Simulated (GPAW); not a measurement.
# CN in line between two Ru chains: relaxation, then transmission at several levels

How well does CN in line between two Ru chains conduct once its atoms have relaxed, and how much do cheaper levels lose?

Main program and level: GPAW 26.7.0; GPAW LCAO, PAW setups; relaxation of the junction within the symmetry of its start, lead ends held, in the first sound run; inputs show where later runs differ.

### Step 1. Starting point

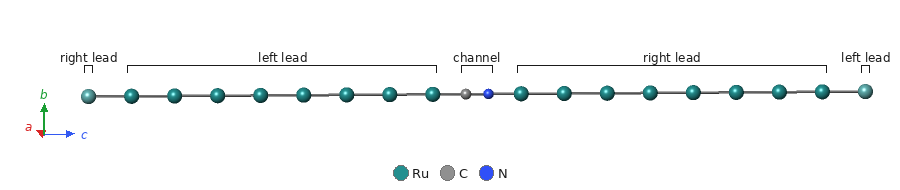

The starting structure, seen from the side, with the c axis across the page (ruthenium teal, carbon grey, nitrogen blue). Some periodic images of atoms are drawn too.

The cell holds 18 atoms: 16 Ru, 1 C and 1 N. Its edges and angles: a = 9.000 Å, b = 9.000 Å, c = 38.373 Å, α = 90.0°, β = 90.0°, γ = 90.0°. Regions: left lead, 8 atoms (8 Ru); channel, 2 atoms (1 C and 1 N); right lead, 8 atoms (8 Ru). Vacuum lies along a and b. The structure is stacked along c, and the current runs across the ab planes.

### Step 2. Relaxing the atoms

Transmission follows bond lengths closely, so the atoms between the held lead ends are relaxed first, within whatever symmetry the start has.

File run.py:

```python
import json
from ase import Atoms
from ase.constraints import FixAtoms
from ase.optimize import BFGS
from gpaw import GPAW, FermiDirac

device = Atoms(
    ['Ru', 'Ru', 'Ru', 'Ru', 'Ru', 'Ru', 'Ru', 'Ru', 'C', 'N', 'Ru', 'Ru', 'Ru', 'Ru', 'Ru', 'Ru', 'Ru', 'Ru'],
    positions=[
        [4.50000, 4.50000, 1.12500],
        [4.50000, 4.50000, 3.37500],
        [4.50000, 4.50000, 5.62500],
        [4.50000, 4.50000, 7.87500],
        [4.50000, 4.50000, 10.12500],
        [4.50000, 4.50000, 12.37500],
        [4.50000, 4.50000, 14.62500],
        [4.50000, 4.50000, 16.87500],
        [4.50000, 4.50000, 18.60850],
        [4.50000, 4.50000, 19.78850],
        [4.50000, 4.50000, 21.49790],
        [4.50000, 4.50000, 23.74790],
        [4.50000, 4.50000, 25.99790],
        [4.50000, 4.50000, 28.24790],
        [4.50000, 4.50000, 30.49790],
        [4.50000, 4.50000, 32.74790],
        [4.50000, 4.50000, 34.99790],
        [4.50000, 4.50000, 37.24790]],
    cell=[[9.0, 0.0, 0.0], [0.0, 9.0, 0.0], [0.0, 0.0, 38.3729]],
    pbc=True)

device.set_constraint(FixAtoms([0, 1, 2, 3, 4, 5, 6, 11, 12, 13, 14, 15, 16, 17]))
device.calc = GPAW(mode='lcao', basis='dzp', xc='PBE', h=0.18,
                   kpts={'size': (1, 1, 2), 'gamma': True},
                   symmetry={'tolerance': 1e-3, 'extra_ids': [1, 1, 1, 1, 1, 1, 1, 0, 0, 0, 0, 1, 1, 1, 1, 1, 1, 1]},
                   occupations=FermiDirac(0.1), maxiter=250,
                   mixer=dict(beta=0.1, nmaxold=8, weight=100.0),
                   convergence=dict(density=0.0001), txt='relax.txt')
path = []
opt = BFGS(device, maxstep=0.15)
opt.attach(lambda: path.append((device.get_potential_energy(), device.positions.tolist(), device.get_forces().tolist())))
relaxed = bool(opt.run(fmax=0.05, steps=50))
json.dump(dict(relaxed=relaxed, path=path, positions=device.positions.tolist(), moments=device.get_magnetic_moments().tolist(),
               forces=device.get_forces(apply_constraint=False).tolist()), open('result.json', 'w'))
```

Started as:

```bash
> OMP_NUM_THREADS=1 OPENBLAS_NUM_THREADS=1 python run.py
```

The log of the run:

```text
Step          Energy          fmax
BFGS:    0      -88.531019        7.004273
BFGS:    1      -89.309020        2.851748
BFGS:    2      -89.499466        1.494836
BFGS:    3      -89.496812        1.528161
BFGS:    4      -89.511537        0.104241
BFGS:    5      -89.511669        0.040626
```

The job ended after 26 min (1 thread of Arm Neoverse V1, shared host; peak memory 2 GiB).

Step by step:

| step | energy less that of the first step (eV) | largest force (eV/Å) |
| --- | --- | --- |
| 1 | 0.0000 | 7.0043 |
| 2 | -0.7876 | 2.8517 |
| 3 | -0.9847 | 1.4948 |
| 4 | -0.9826 | 1.5282 |
| 5 | -0.9964 | 0.1042 |
| 6 | -0.9967 | 0.0406 |

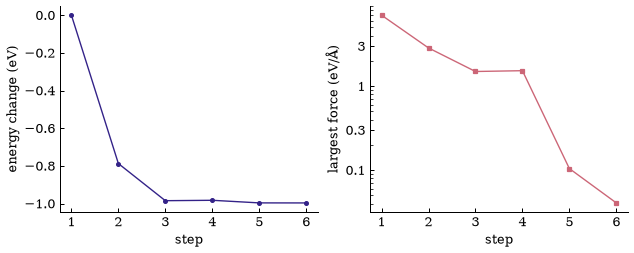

Energy and largest force along the relaxation.

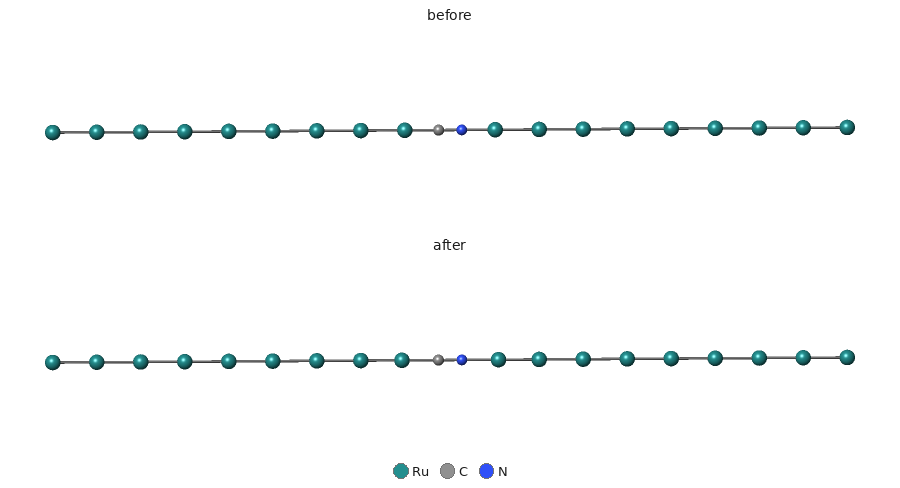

The structure before and after the relaxation, drawn at the same scale.

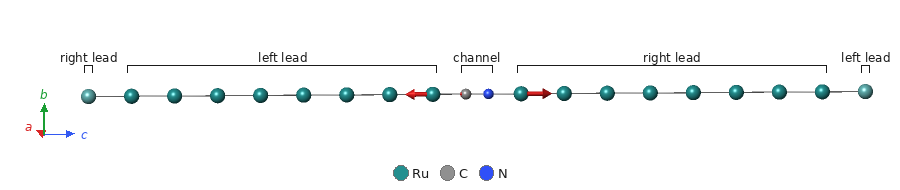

Displacements in the relaxation, exaggerated; the longest in the cell stands for 0.17 Å. Some periodic images of atoms are drawn too.

The atoms that moved most (Å):

| atom | dx | dy | dz | length |
| --- | --- | --- | --- | --- |
| Ru11 | 0.000 | 0.000 | 0.168 | 0.168 |
| Ru8 | 0.000 | 0.000 | -0.147 | 0.147 |
| C9 | 0.000 | 0.000 | -0.011 | 0.011 |
| N10 | 0.000 | 0.000 | 0.006 | 0.006 |

The relaxation lowered the energy of the cell by 0.997 eV (energies extrapolated to zero smearing; the optimiser's log prints free energies). The largest force left on a free atom is 0.041 eV/Å.

### Step 3. GPAW, dzp

Localised orbitals split the wire into layers that couple to their neighbours alone, which is what the Green's function method needs; double zeta with polarisation is the usual level for numbers.

This step: GPAW LCAO, PAW setups; Landauer transmission from Green's functions with principal layers (ASE), zero bias (GPAW 26.7.0).

File run.py:

```python
import json
import numpy as np
from ase import Atoms
from ase.transport.calculators import TransportCalculator
from gpaw import GPAW, FermiDirac
from gpaw.lcao.tools import get_lcao_hamiltonian
from scipy.linalg import eigh

# The junction with lead layers at both ends, along the third cell vector
device = Atoms(
    ['Ru', 'Ru', 'Ru', 'Ru', 'Ru', 'Ru', 'Ru', 'Ru', 'C', 'N', 'Ru', 'Ru', 'Ru', 'Ru', 'Ru', 'Ru', 'Ru', 'Ru'],
    positions=[
        [4.50000, 4.50000, 1.12500],
        [4.50000, 4.50000, 3.37500],
        [4.50000, 4.50000, 5.62500],
        [4.50000, 4.50000, 7.87500],
        [4.50000, 4.50000, 10.12500],
        [4.50000, 4.50000, 12.37500],
        [4.50000, 4.50000, 14.62500],
        [4.50000, 4.50000, 16.72795],
        [4.50000, 4.50000, 18.59729],
        [4.50000, 4.50000, 19.79415],
        [4.50000, 4.50000, 21.66600],
        [4.50000, 4.50000, 23.74790],
        [4.50000, 4.50000, 25.99790],
        [4.50000, 4.50000, 28.24790],
        [4.50000, 4.50000, 30.49790],
        [4.50000, 4.50000, 32.74790],
        [4.50000, 4.50000, 34.99790],
        [4.50000, 4.50000, 37.24790]],
    cell=[[9.0, 0.0, 0.0], [0.0, 9.0, 0.0], [0.0, 0.0, 38.3729]],
    pbc=True)

# One principal layer of the lead: the first 5 atoms of the device
lead = Atoms(
    ['Ru', 'Ru', 'Ru', 'Ru', 'Ru'],
    positions=[
        [4.50000, 4.50000, 1.12500],
        [4.50000, 4.50000, 3.37500],
        [4.50000, 4.50000, 5.62500],
        [4.50000, 4.50000, 7.87500],
        [4.50000, 4.50000, 10.12500]],
    cell=[[9.0, 0.0, 0.0], [0.0, 9.0, 0.0], [0.0, 0.0, 11.25]],
    pbc=True)

settings = dict(mode='lcao', basis='dzp', xc='PBE', h=0.18,
                occupations=FermiDirac(0.1), maxiter=250,
                mixer=dict(beta=0.1, nmaxold=8, weight=100.0),
                convergence=dict(density=0.0001))
energies = np.arange(-2, 2 + 1e-9, 0.025)
eta = 0.0001
n1, n2 = 1, 1
# k and -k transmit alike, so half of the mesh across the current serves
mesh = [(i, j) for i in range(n1) for j in range(n2) if (i, j) <= (-i % n1, -j % n2)]
weights = np.array([1 if (i, j) == (-i % n1, -j % n2) else 2 for i, j in mesh]) / (n1 * n2)


def ground_state(atoms, size, txt):
    atoms.calc = GPAW(kpts={'size': size, 'gamma': True}, symmetry={'tolerance': 1e-3}, txt=txt, **settings)
    atoms.get_potential_energy()
    return atoms.calc.get_fermi_level()


def blocks(atoms, fermi, points, nz, cells):
    """H - E_F S and S between cell 0 and the cells above it, at each point across the current."""
    kz = np.arange(nz) / nz
    calc = atoms.calc.fixed_density(kpts=[(*k, z) for k in points for z in kz], symmetry='off', txt=None)
    H, S = get_lcao_hamiltonian(calc)
    H = (H - fermi * S).reshape(len(H), len(points), nz, *S.shape[1:])
    S = S.reshape(H.shape[1:])
    phases = [np.exp(-2j * np.pi * kz * R) / nz for R in cells]
    return [(np.einsum('skzij,z->ksij', H, p), np.einsum('kzij,z->kij', S, p)) for p in phases]


def pair(a, b):
    return np.block([[a, b], [b.T.conj(), a]])


def count_channels(h, s, cells, nk=240):
    """Half the number of times that the lead's bands cross each energy, unfolded to its shortest repeat."""
    b = len(h) // cells
    bands = []
    for k in (np.arange(nk + 1) + 0.5) / nk:
        hk, sk = h[:b, :b].copy(), s[:b, :b].copy()
        for R in range(1, cells):
            phase, block = np.exp(2j * np.pi * k * R), slice(R * b, (R + 1) * b)
            hk += h[:b, block] * phase + (h[:b, block] * phase).T.conj()
            sk += s[:b, block] * phase + (s[:b, block] * phase).T.conj()
        w, u = eigh(sk)
        x = u[:, w > 1e-5] / w[w > 1e-5]**0.5  # drop near-dependent combinations
        bands.append(np.r_[eigh(x.T.conj() @ hk @ x, eigvals_only=True), [1e9] * (w <= 1e-5).sum()])
    below = np.array(bands)[:, :, None] < energies
    return (below[1:] != below[:-1]).sum((0, 1)) / 2


fermi_lead = ground_state(lead, (1, 1, 10), 'lead.txt')
fermi_device = ground_state(device, (1, 1, 2), 'device.txt')
T, channels, eigen, tail, misfit, shifts = [], [], [], 0.0, 0.0, []
for first in range(0, len(mesh), 342):
    points = [(i / n1, j / n2) for i, j in mesh[first:first + 342]]
    (H0k, S0k), (H1k, S1k), (H2k, _) = blocks(lead, fermi_lead, points, 5, range(3))
    [(Hk, Sk)] = blocks(device, fermi_device, points, 2, [0])
    tail = max(tail, abs(H2k).max())
    for H0, S0, H1, S1, H, S in zip(H0k, S0k, H1k, S1k, Hk, Sk):
        n = len(S0)
        # Shift the lead onto the potential of the device's first layer
        shift = ((H[:, 0, 0] - H0[:, 0, 0]) / S0[0, 0]).real.mean()
        shifts.append(shift)
        misfit = max(misfit, abs(H[:, :n, :n] - H0 - shift * S0).max())
        Tk, Ck, Ek = [], [], []
        for s in range(len(H)):
            t = s % len(H0)  # a lead without moments serves both spins
            h1, s1 = pair(H0[t] + shift * S0, H1[t] + shift * S1), pair(S0, S1)
            leads = dict(h1=h1, s1=s1, energies=energies, eta=eta, eta1=eta, eta2=eta)
            calc = TransportCalculator(h=H[s], s=S, eigenchannels=3, **leads)
            Tk.append(calc.get_transmission())
            Ek.append(np.sort(calc.eigenchannels_ne, axis=0)[::-1])
            Ck.append(count_channels(h1, s1, 10))
        T.append(Tk)
        channels.append(Ck)
        eigen.append(Ek)
T, channels = np.array(T), np.array(channels)
mean, open_channels = np.einsum('kse,k->se', T, weights), np.einsum('kse,k->se', channels, weights)

print(f'basis functions: device {len(S)}, principal layer {n}')
print(f'Fermi level: lead {fermi_lead:.4f} eV, device {fermi_device:.4f} eV; lead shifted by {np.mean(shifts):.4f} eV')
print(f'largest coupling past the next layer {tail:.2e} eV, largest misfit of the first layer {misfit:.3f} eV')
print('  E-E_F (eV)   ' + 'T (one spin)  channels')
for e, t, c in zip(energies, mean.T, open_channels.T):
    print(f'{e:10.3f}  ', *[f'{x:11.4e}' for x in t], *[f'{x:9.4f}' for x in c])

kT = 8.617333e-5 * 300
fine = np.linspace(energies[0], energies[-1], 4001)
both = np.exp(np.interp(fine, energies, np.log(np.maximum(mean.sum(0) * 2 / len(mean), 1e-30))))
fermi = lambda mu: 1 / (1 + np.exp(np.clip((fine - mu) / kT, -200, 200)))
slope = fermi(0) * (1 - fermi(0)) / kT
G = np.trapezoid(both * slope, fine) / 2
seebeck = -np.trapezoid(both * slope * fine, fine) / (2 * G * 300) * 1e6
print(f'conductance at 300 K: {G:.5g} G0 a cell; thermopower {seebeck:.4g} uV/K')
bias = [0.1, 0.2, 0.5, 1.0, 1.5, 2.0]
current = [38.74 * np.trapezoid(both * (fermi(V / 2) - fermi(-V / 2)), fine) for V in bias]
for V, I in zip(bias, current):
    print(f'current from the zero-bias T(E) at {V} V: {I:.5g} uA')
zero = abs(energies).argmin()
json.dump(dict(energies=energies.tolist(), T=mean.tolist(), channels=open_channels.tolist(), G=G, seebeck=seebeck,
               bias=bias, current=current, tail=tail, misfit=misfit, shift=np.mean(shifts), n_device=len(S), n_lead=n,
               fermi=[fermi_lead, fermi_device], energy=device.get_potential_energy(),
               moments=device.get_magnetic_moments().tolist(), mesh=mesh, weights=weights.tolist(),
               T_k=T[:, :, zero].tolist(), eigen=np.array(eigen[0]).tolist()), open('result.json', 'w'))
```

The log of the run:

```text
basis functions: device 490, principal layer 145
Fermi level: lead -3.4327 eV, device -3.4413 eV; lead shifted by 0.0042 eV
largest coupling past the next layer 2.00e-05 eV, largest misfit of the first layer 0.050 eV
  E-E_F (eV)   T (one spin)  [channel counts left out]
    -2.000    4.7443e-01
    -1.975    4.7651e-01
    -1.950    4.7895e-01
    -1.925    4.8176e-01
    -1.900    4.8492e-01
    -1.875    4.8844e-01
    -1.850    4.9231e-01
    -1.825    4.9652e-01
    -1.800    5.0107e-01
    -1.775    5.0593e-01
    -1.750    5.1110e-01
    -1.725    5.1656e-01
    -1.700    5.2230e-01
    -1.675    5.2829e-01
    -1.650    5.3451e-01
    -1.625    5.4094e-01
[...]
1.825    1.5654e+00
     1.850    1.5468e+00
     1.875    1.5253e+00
     1.900    1.5001e+00
     1.925    1.4700e+00
     1.950    1.4335e+00
     1.975    1.3886e+00
     2.000    1.3320e+00
conductance at 300 K: 1.4309 G0 a cell; thermopower -2.209 uV/K
current from the zero-bias T(E) at 0.1 V: 11.083 uA
current from the zero-bias T(E) at 0.2 V: 22.147 uA
current from the zero-bias T(E) at 0.5 V: 55.043 uA
current from the zero-bias T(E) at 1.0 V: 108.12 uA
current from the zero-bias T(E) at 1.5 V: 158.62 uA
current from the zero-bias T(E) at 2.0 V: 207.04 uA
```

The job ended after 9.2 min (1 thread; peak memory 2.2 GiB).

Numbers from this step:

- conductance: 1.431 G₀
- thermopower: -2.209 μV/K
- largest coupling past the next principal layer: 2.00e-5 eV
- largest misfit of the first principal layer: 0.04973 eV
- shift that aligns the lead: 0.004163 eV
- basis functions of the junction: 490
- basis functions of a principal layer: 145
- transmission at the Fermi level (one spin): 1.432

One spin. The transmission, zone mean by energy, zero at the Fermi level:

| energy (eV) | transmission, zone mean |
| --- | --- |
| -2.0000 | 0.474 |
| -1.7500 | 0.511 |
| -1.5000 | 0.575 |
| -1.2500 | 0.637 |
| -1.0000 | 0.787 |
| -0.7500 | 0.935 |
| -0.5000 | 1.11 |
| -0.2500 | 1.29 |
| 0.0000 | 1.43 |
| 0.2500 | 1.51 |
| 0.5000 | 1.56 |
| 0.7500 | 1.61 |
| 1.0000 | 1.67 |
| 1.2500 | 1.70 |
| 1.3250 | 1.71 |
| 1.5000 | 1.69 |
| 1.7500 | 1.61 |
| 2.0000 | 1.33 |

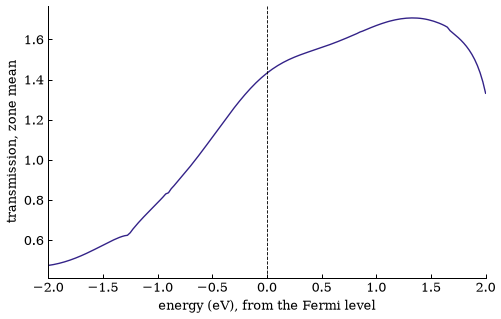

Transmission, zone mean against energy.

Not self-consistent under bias; the bias window is split evenly. Table of current through one cell, from the zero-bias transmission by bias:

| bias (V) | current through one cell, from the zero-bias transmission (μA) |
| --- | --- |
| 0.100 | 11.1 |
| 0.200 | 22.1 |
| 0.500 | 55.0 |
| 1.000 | 108 |
| 1.500 | 159 |
| 2.000 | 207 |

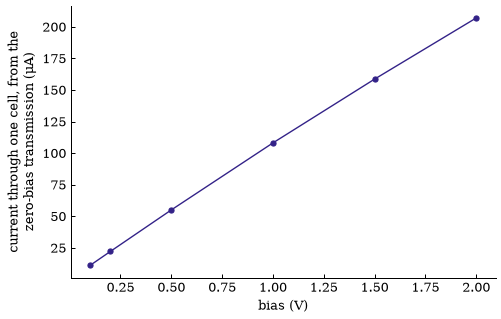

Current through one cell, from the zero-bias transmission against bias.

The transmission of the three most open eigenchannels by energy, zero at the Fermi level:

| energy (eV) | channel 1 = channel 2 | channel 3 |
| --- | --- | --- |
| -2.000 | 0.185 | 0.105 |
| -1.800 | 0.206 | 0.0888 |
| -1.600 | 0.239 | 0.0698 |
| -1.400 | 0.280 | 0.0423 |
| -1.200 | 0.326 | 0.0200 |
| -1.000 | 0.376 | 0.0352 |
| -0.800 | 0.431 | 0.0404 |
| -0.600 | 0.496 | 0.0466 |
| -0.400 | 0.566 | 0.0539 |
| -0.200 | 0.632 | 0.0602 |
| 0.000 | 0.684 | 0.0634 |
| 0.200 | 0.717 | 0.0634 |
| 0.400 | 0.739 | 0.0618 |
| 0.600 | 0.758 | 0.0602 |
| 0.800 | 0.781 | 0.0588 |
| 1.000 | 0.804 | 0.0574 |
| 1.200 | 0.819 | 0.0571 |
| 1.400 | 0.821 | 0.0583 |
| 1.600 | 0.807 | 0.0590 |
| 1.800 | 0.770 | 0.0423 |
| 2.000 | 0.647 | 0.0383 |

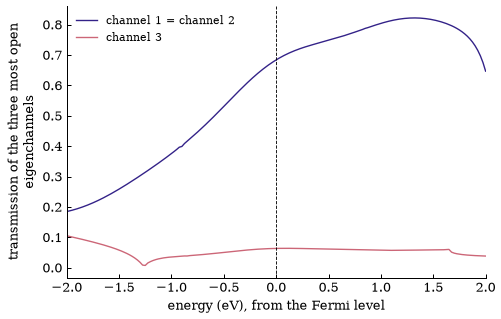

Transmission of the three most open eigenchannels against energy.

Couplings past the next layer reach 2.0e-5 eV, small enough to drop; the matrix elements of the cell's first layer differ from the bulk lead's by up to 0.050 eV. That layer keeps its own values in the calculation, and only beyond it is the lead taken as perfect. The Fermi levels of lead and junction count from different zeros of potential, one for each periodic cell; with both set to zero, the small remaining shift is what aligns them. By hand: G = 1.431 × 77.48 μS = 111 μS, a resistance of 9.02 kΩ; at 0.1 V a linear junction would pass 11.1 μA, and the integral over the bias window gives 11.1 μA. Mott's formula, S = -(π²/3)(k_B²T/e) d ln T/dE, has the prefactor 7.33 μV/K·eV at 300 K; T = 1.421 at -0.025 eV and 1.443 at 0.025 eV give a slope of 0.300 per eV and S = -2.20 μV/K, beside -2.21 μV/K from the thermal integral, which interpolates the same grid.

(Part 1 of 3 ends here.)

[Logs are printed without paths, hosts, clocks, repeated set-up lines and the standing remarks that a program may print on its own settings, such as how far it seeks lower states.]

[Hosts, paths, dates, database ids (printed as entryN), source tags and the programs' standing remarks are cut or masked in the printed files.]
